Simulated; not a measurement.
# Geometry relaxation of Ge

Ge (Pm-3m, 1 atom in the cell), set up with DFT, LDA, plane waves, PAW.

The structure was built on a prototype by a generator; it need not be a known phase.

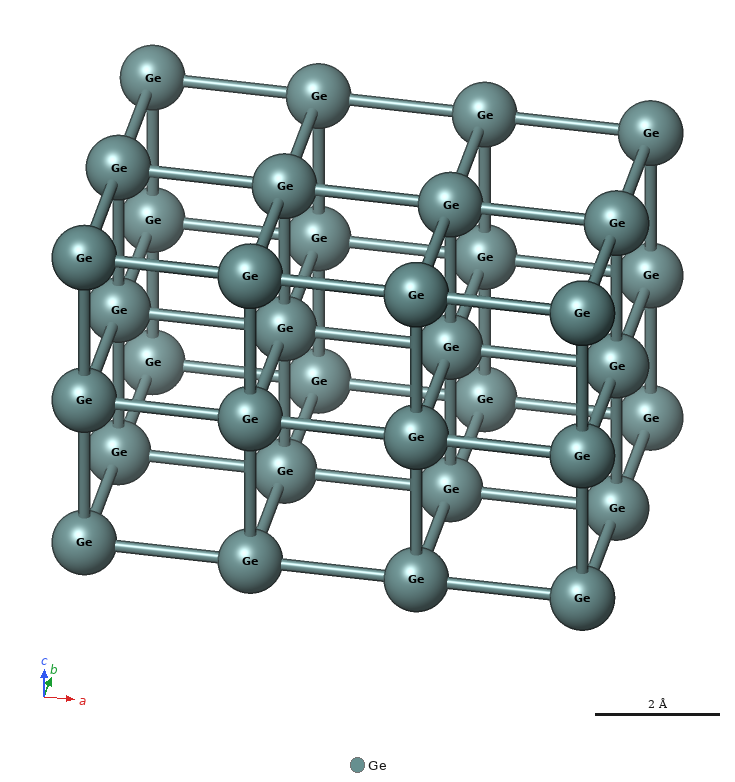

*The structure as given in the input (ball-and-stick view of the cell of the calculation, repeated 3 × 2 × 2, seen at an oblique angle). An atom can appear more than once, as a periodic image.*

Near neighbours in the periodic cell (some may lie outside the picture): Ge has 6 Ge at 2.74 Å.

The input:
```yaml
crystal:
  lattice:
    - [2.7377415812, 0.0, 0.0]
    - [0.0, 2.7377415812, 0.0]
    - [0.0, 0.0, 2.7377415812]
  atoms:
    - { symbol: Ge, position: [0.0, 0.0, 0.0], spin: 2.0 }
kpoints:
  mp_grid: { grid: [15, 15, 15] }
scf:
  occupations: { method: fermi_dirac, width: 0.08 }
  max_iter: 80
hamiltonian:
  xc: lda
  pseudopotentials: { kind: paw }
output:
  forces: true
  stress: true
relax:
  f_tol: 0.005
  max_steps: 40
  cell: {}
```

Run on 1 thread of Arm Neoverse V2, 112 GiB of memory available, shared host.

Command:
```bash
dft run input.yaml --threads 1 --pin off --max-ram 2048MiB --backend cpu --events-out ev --progress --plain --runs-dir out
```

The program's output:
```
Error: inconsistent input (magnetization.spin_polarized): false but per-atom `spin:`, `per_species`, `initial_magnetization`, `magnetic_field`, or `spin_locking` is set
```

What the run reported:

- outcome: refused by the program
- space group (tolerance 0.01 Å): Pm-3m (221)

The input was spoiled on purpose: a moment without spin polarisation (`magnetization` and `crystal.atoms[0].spin`). The program refused the input: “inconsistent input (magnetization.spin_polarized): false but per-atom `spin:`, `per_species`, `initial_magnetization`, `magnetic_field`, or `spin_locking` is set”

Time and hardware: the run behind this lasted 0.02 s of wall time on one thread of Arm Neoverse V2. The machine was shared, so the time is rough. The program was a development build.
